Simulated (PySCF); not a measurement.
# C₂H₁₃N₃OSi₃: what the fields show

```xyz
22

C     2.5758    0.7310   -0.3822
N     1.2631    0.2030   -0.0613
Si    1.1947   -1.5168   -0.1496
N    -0.4138   -2.0547    0.1815
Si   -1.8749   -1.4942   -0.5450
C    -2.4058    0.1822    0.1832
N    -1.4212    1.2378    0.0317
Si    0.1409    1.2485    0.7571
O     0.6574    2.7938    0.6247
H     3.3450    0.2907    0.2565
H     2.8320    0.5034   -1.4185
H     2.5954    1.8072   -0.2404
H     1.6351   -1.8947   -1.5033
H     2.0421   -2.1669    0.8629
H    -0.4502   -2.9793    0.5721
H    -2.8980   -2.4851   -0.1807
H    -1.7636   -1.3837   -2.0047
H    -2.6784    0.0531    1.2402
H    -3.3193    0.4948   -0.3310
H    -1.8687    2.1414    0.1162
H     0.2100    1.0785    2.2100
H     0.5920    3.2295   -0.2204
```

Geometry: GFN2-xTB.

The calculation used PySCF, PBE0/pcSseg-1, SCF density, gas phase, non-relativistic.

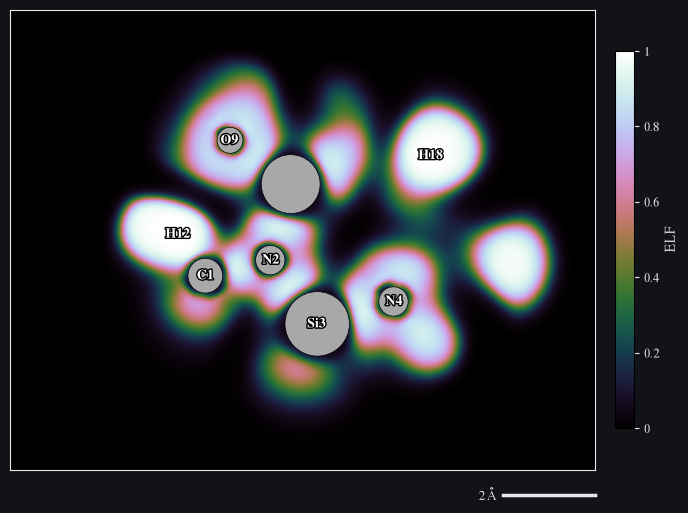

Figure 1. ELF on the plane of atoms N2, C1 and H12. Grey discs cover the atomic cores.

**What does the map show?**

- The section cuts through C, N, Si, O and H sites.
- C–N (1.45 Å): the ELF peaks at about 0.90 between the atoms: localised, covalent bonding.
- Si–N (1.72 Å): the ELF peaks at about 0.90 between the atoms; a polar covalent bond.
- C–H (1.09 Å): the ELF climbs to about 1 towards the hydrogen, as it does in any bond to H (a covalent bond by its length).
- The ELF also peaks beside O9, away from the bonds: lone-pair regions.

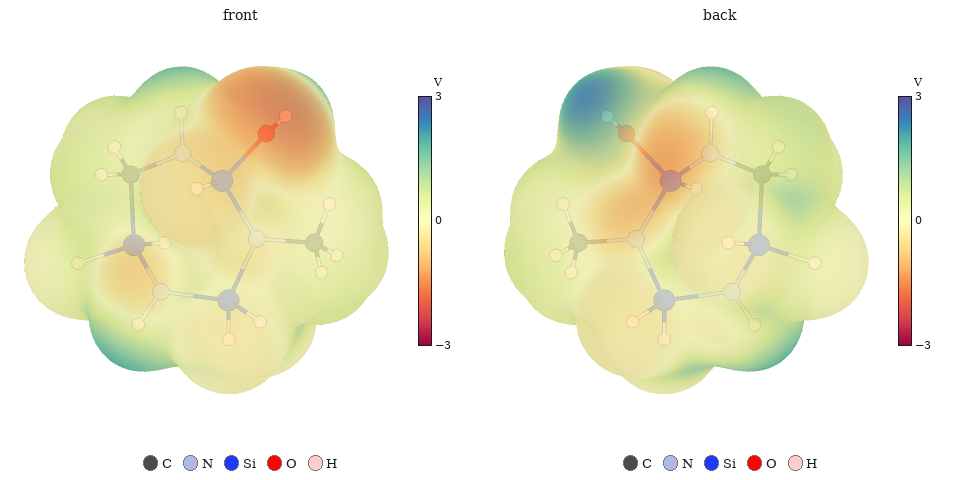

Figure 2. The molecular electrostatic potential painted on the density surface at 0.002 e/bohr³, seen from the front and from behind; the colour scale runs from red (negative) to blue (positive).

**Where is the surface potential most negative and most positive?**

The most negative region (about −1.6 V) lies over O9, the most positive (about +2.2 V) over H22. O9 is a likely acceptor of a hydrogen bond.

**How polar is the molecule by this calculation?**

Its dipole moment is 1.18 D.

Time and hardware: the PBE0/pcSseg-1 NMR shielding run behind this (22 atoms in its input) took 2.1 min of wall time on one thread of Arm Neoverse N1, with a peak memory of 1.1 GiB. The host was shared, so the time is rough.
